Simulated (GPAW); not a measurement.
**Br2 (bromine), step by step**

Aim: a structure relaxation (optPBE-vdW/plane waves), then the harmonic vibrations (optPBE-vdW/plane waves) of Br2 (bromine). 

The results are computed with GPAW 26.7.0.

4 further runs of the same task are left out: 3 that didn't finish, 1 set aside as unsound or not needed.

**1. The structure to begin with**

Br2: 2 atoms, total charge 0, spin state singlet. As SMILES, `BrBr`. The shape is that of a GFN2-xTB optimisation. The run starts from this shape.

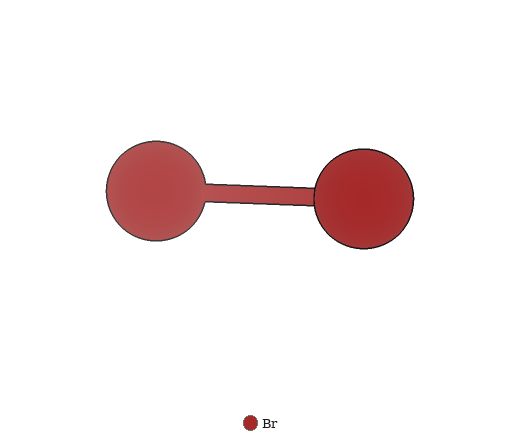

The structure, seen from a chosen angle (bromine red).

**2. A geometry optimisation at optPBE-vdW/plane waves (scalar-relativistic datasets, plane-wave cutoff 400 eV) (run 1)**

The input, gs.sdf:

```

     RDKit          3D

  2  1  0  0  0  0  0  0  0  0999 V2000
    0.9731   -0.3254    0.4986 Br  0  0  0  0  0  0  0  0  0  0  0  0
   -0.9731    0.3254   -0.4986 Br  0  0  0  0  0  0  0  0  0  0  0  0
  2  1  1  0
M  END
$$$$
```

The input, gs.py:

```python
from ase.io import read, write
from ase.optimize import GPMin
from gpaw import GPAW, PW

# Geometry
system = read("gs.sdf")
system.center(vacuum=4.5)

# Ground state
calc = GPAW(mode={"name": "pw", "ecut": 400},
            xc={"name": "optPBE-vdW", "backend": "libvdwxc"},
            maxiter=100,
            symmetry="off",
            txt="gs.txt")
system.calc = calc

opt = GPMin(system, trajectory="gs.traj")
converged = opt.run(fmax=0.02, steps=60)
print("Converged:", converged)
print(f"Final energy = {system.get_potential_energy():.5f} eV")
print(f"r(Br1-Br0)              {system.get_distance(1, 0):.4f} Ang")
write("relaxed.xyz", system)
```

Launch:

```
$ python3 gs.py
```

Standard output:

```text
Step     Time          Energy          fmax
GPMin:    0 hh:mm:ss      -35.711524        0.817960
GPMin:    1 hh:mm:ss      -35.729313        0.290773
GPMin:    2 hh:mm:ss      -35.732670        0.012703
Converged: True
Final energy = -35.73267 eV
r(Br1-Br0)              2.3363 Ang
```

gs.txt:

```text
__  _  _
 | _ |_)|_||  |
 |__||  | ||/\| - 26.7.0

units:  Angstrom and eV
cores:  1
OpenMP: False

Versions:
  Python: 3.12.14
  ASE:    3.29.0
  Numpy:  2.5.5
  Scipy:  1.18.1
  Libxc:  7.0.0

        _gpaw.cpython-312-aarch64-linux-gnu.so

Input parameters:
  mode=PW(ecut=400),
  maxiter=100,
  symmetry=Symmetry(point_group=False, time_reversal=False),
  xc=XC(name='optPBE-vdW', backend='libvdwxc')

[... 49 lines left out ...]
|   |                                coordinates |     weight |
[... 60 lines left out ...]
  Converge bands: occupied
[... 30 lines left out ...]
convergence criteria:
[... 14 lines left out ...]
Converged in 8 steps
[... 15 lines left out ...]
dipole moment: (-0.000016, -0.000014, -0.000015)  # |e|*Ang
[... 110 lines left out ...]
convergence criteria:
[... 14 lines left out ...]
Converged in 9 steps
[... 15 lines left out ...]
dipole moment: (-0.000026, -0.000023, -0.000024)  # |e|*Ang
[... 60 lines left out ...]
- Maximum [total energy] change in last 3 cyles: 0.0005 eV / valence electron
[... 28 lines left out ...]
  Free energy:     -35.732670
[... 2 lines left out ...]
dipole moment: (-0.000014, -0.000012, -0.000012)  # |e|*Ang

Fermi level: -5.523
Eigenvalues  # (at kpt = [0.000, 0.000, 0.000])
| band index |      eig [eV] | occ [0-2] |
|------------|---------------|-----------|
|          0 |       -21.474 |     2.000 |
|          1 |       -18.862 |     2.000 |
|          2 |       -10.410 |     2.000 |
[... 4 lines of this table left out ...]
|          7 |        -4.501 |     0.000 |

Gap: 2.044 eV
Transition (v -> c):
  (s=0, k=0, n=6, [0.00, 0.00, 0.00]) -> (s=0, k=0, n=7, [0.00, 0.00, 0.00])
No difference between direct/indirect transitions
vacuum-level: 0.444  # V

Forces  # eV/Ang
|        x |        y |        z |
|----------|----------|----------|
| -0.01169 |  0.00251 | -0.00429 |  # Br   0
|  0.01169 | -0.00251 |  0.00429 |  # Br   1

Force computation time: 0.097  # s

timing:  # [seconds]
  Total:  45.612  # ━━━━━━━━━━━━━━━━━━━━━━━━━━━━━━━━━━━━━━━━━━━━━━━━━━━━━━━━━
  Init:    1.493  # ━━
  SCF:    39.819  # ━━━━━━━━━━━━━━━━━━━━━━━━━━━━━━━━━━━━━━━━━━━━━━━━━━
  Forces:  0.379  # ╸
  Move:    3.788  # ━━━━╸
```

Run time: 46 s. Hardware: 1 thread of Arm Neoverse V1, shared host; peak memory 0.51 GiB.

Steps, from the record of the run:

| step | energy from the first frame kept (eV) | largest force (eV/Å) |
| --- | --- | --- |
| 0 | 0.0000 | 0.8180 |
| 1 | -0.0178 | 0.2908 |
| 2 | -0.0211 | 0.0127 |

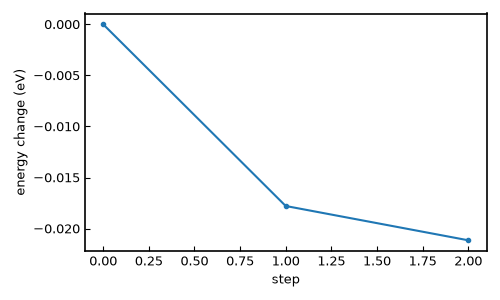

Energy along the run.

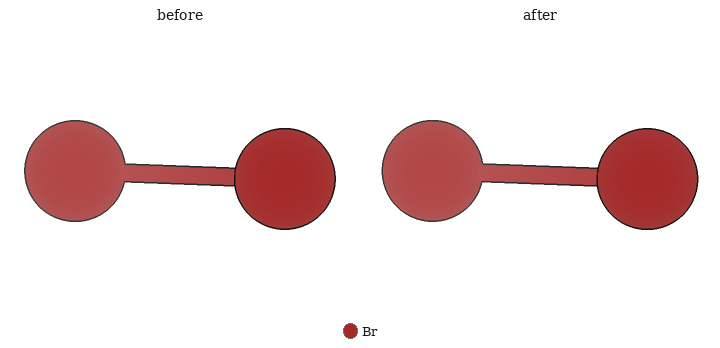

Before and after, at one scale.

After the run. Bond lengths: Br1–Br2 2.336 Å.

**3. Vibrational wavenumbers at optPBE-vdW/plane waves (scalar-relativistic datasets, plane-wave cutoff 400 eV, shape linear) (run 2)**

The input, relaxed.xyz:

```xyz
2
Lattice="10.9462 0.0 0.0 0.0 9.6508 0.0 0.0 0.0 9.9972" Properties=species:S:1:pos:R:3:magmoms:R:1:forces:R:3 free_energy=-35.73267024730089 energy=-35.73267024730089 dipole="-1.37339555537326e-05 -1.1968181422659298e-05 -1.2491784041149881e-05" magmom=0.0 pbc="F F F"
Br       6.46930522       4.49195678       5.50942399       0.00000000      -0.01168825       0.00250761      -0.00428586
Br       4.47689510       5.15884312       4.48777616       0.00000000       0.01169195      -0.00250839       0.00428709
```

The input, molecule.py:

```python
from ase.io import read
from ase.thermochemistry import IdealGasThermo
from ase.vibrations import Vibrations
from gpaw import GPAW, PW

mol = read('relaxed.xyz')

gpaw_calc = GPAW(mode={'name': 'pw', 'ecut': 400},
                 convergence={'density': 1e-05},
                 xc={'name': 'optPBE-vdW', 'backend': 'libvdwxc'},
                 maxiter=100,
                 symmetry='off',
                 txt='molecule.txt')
mol.calc = gpaw_calc

energy = mol.get_potential_energy()
vib = Vibrations(mol, delta=0.01, nfree=4)
vib.run()
vib.summary()
freqs = vib.get_frequencies()
zpe = vib.get_zero_point_energy()

thermo = IdealGasThermo(vib_energies=vib.get_energies(), potentialenergy=energy, atoms=mol, geometry='linear',
                        symmetrynumber=2, spin=0.0, ignore_imag_modes=True)
H = thermo.get_enthalpy(298.15, verbose=False)
S = thermo.get_entropy(298.15, 101325.0, verbose=False)
G = thermo.get_gibbs_energy(temperature=298.15, pressure=101325.0)
```

Launch:

```
$ python3 -u molecule.py | tee molecule.out
```

Standard output:

```text
---------------------
  #    meV     cm^-1
---------------------
  0    0.6i      4.8i
  1    0.4i      3.6i
  2    0.2i      1.6i
  3    0.7       5.4
  4    0.9       7.3
  5   37.5     302.2
---------------------
Zero-point energy: 0.020 eV
Enthalpy components at T = 298.15 K:
===============================
Enthalpy components at T = 298.15 K:
===============================
E_pot                -35.733 eV
E_ZPE                  0.019 eV
Cv_trans (0->T)        0.039 eV
Cv_rot (0->T)          0.026 eV
Cv_vib (0->T)          0.011 eV
-------------------------------
U                    -35.638 eV
===============================
(C_v -> C_p)           0.026 eV
-------------------------------
H                    -35.613 eV
===============================

Entropy components at T = 298.15 K and P = 101325.0 Pa:
=================================================
{"":15s}{"S":13s}     {"T*S:13s}
S_trans (1 bar)    0.0017841 eV/K        0.532 eV
S_rot              0.0007067 eV/K        0.211 eV
S_elec             0.0000000 eV/K        0.000 eV
S_vib              0.0000609 eV/K        0.018 eV
S (1 bar -> P)    -0.0000011 eV/K       -0.000 eV
-------------------------------------------------
S                  0.0025505 eV/K        0.760 eV
=================================================

Free energy components at T = 298.15 K and P = 101325.0 Pa:
=======================
    H        -35.613 eV
 -T*S         -0.760 eV
-----------------------
    G        -36.373 eV
=======================
```

molecule.txt:

```text
__  _  _
 | _ |_)|_||  |
 |__||  | ||/\| - 26.7.0

units:  Angstrom and eV
cores:  1
OpenMP: False

Versions:
  Python: 3.12.14
  ASE:    3.29.0
  Numpy:  2.5.5
  Scipy:  1.18.1
  Libxc:  7.0.0

        _gpaw.cpython-312-aarch64-linux-gnu.so

Input parameters:
  mode=PW(ecut=400),
  convergence={'density': 1e-05},
  maxiter=100,
  symmetry=Symmetry(point_group=False, time_reversal=False),
  xc=XC(name='optPBE-vdW', backend='libvdwxc')

[... 106 lines left out ...]
Reference energy: -141804.495458  # eV
[... 16 lines left out ...]
  Fourier metric: weight=20.0, sigma=0.015
[... 19 lines left out ...]
- Maximum [total energy] change in last 3 cyles: 0.0005 eV / valence electron
[... 25 lines left out ...]
  Free energy:     -35.732670
[... 105 lines left out ...]
convergence criteria:
[... 14 lines left out ...]
Converged in 9 steps
[... 15 lines left out ...]
dipole moment: (-0.000018, -0.000016, -0.000012)  # |e|*Ang
[... 61 lines left out ...]
- Maximum [total energy] change in last 3 cyles: 0.0005 eV / valence electron
[... 25 lines left out ...]
  Free energy:     -35.732235
[... 2 lines left out ...]
dipole moment: (-0.000026, -0.000020, -0.000013)  # |e|*Ang

Fermi level: -5.493
Eigenvalues  # (at kpt = [0.000, 0.000, 0.000])
| band index |      eig [eV] | occ [0-2] |
|------------|---------------|-----------|
|          0 |       -21.508 |     2.000 |
|          1 |       -18.845 |     2.000 |
|          2 |       -10.427 |     2.000 |
[... 4 lines of this table left out ...]
|          7 |        -4.454 |     0.000 |

Gap: 2.079 eV
Transition (v -> c):
  (s=0, k=0, n=6, [0.00, 0.00, 0.00]) -> (s=0, k=0, n=7, [0.00, 0.00, 0.00])
No difference between direct/indirect transitions
vacuum-level: 0.444  # V

Forces  # eV/Ang
|        x |        y |        z |
|----------|----------|----------|
|  0.09062 | -0.03177 |  0.04735 |  # Br   0
| -0.09054 |  0.03175 | -0.04734 |  # Br   1

Force computation time: 0.086  # s

timing:  # [seconds]
  Total:  284.985  # ━━━━━━━━━━━━━━━━━━━━━━━━━━━━━━━━━━━━━━━━━━━━━━━━━━━━━━━━
  Init:     1.521  # ╸
  SCF:    250.529  # ━━━━━━━━━━━━━━━━━━━━━━━━━━━━━━━━━━━━━━━━━━━━━━━━━
  Forces:   2.275  # ╸
  Move:    30.175  # ━━━━━━
```

It took 4.8 min on 1 thread of Arm Neoverse V1, shared host; peak memory 0.54 GiB.

**4. Summary of results**

| quantity | value |
| --- | --- |
| run 1, optPBE-vdW/plane waves: energy as printed (from the program's reference atoms) | -35.7327 eV |
| run 1, optPBE-vdW/plane waves: dipole moment | 0.00 D |
| run 1, optPBE-vdW/plane waves: HOMO energy (from the vacuum level) | -6.99 eV |
| run 1, optPBE-vdW/plane waves: LUMO energy (from the vacuum level) | -4.95 eV |
| run 1, optPBE-vdW/plane waves: HOMO–LUMO gap | 2.04 eV |
| run 1, optPBE-vdW/plane waves: bond length | 2.336 Å |
| run 2, optPBE-vdW/plane waves: harmonic wavenumber | 302 cm⁻¹ |
| run 2, optPBE-vdW/plane waves: zero-point energy | 1.8 kJ/mol |
| run 2, optPBE-vdW/plane waves: ideal-gas entropy at 298.15 K and 101325 Pa (symmetry number 2 as used) | 58.8 cal/(mol K) |

**Reading.** The optimisation (run 1, optPBE-vdW/plane waves) took 2 steps and changed the energy by -0.021 eV. The one mode (run 2, optPBE-vdW/plane waves) is real, so the shape is a minimum at this level.
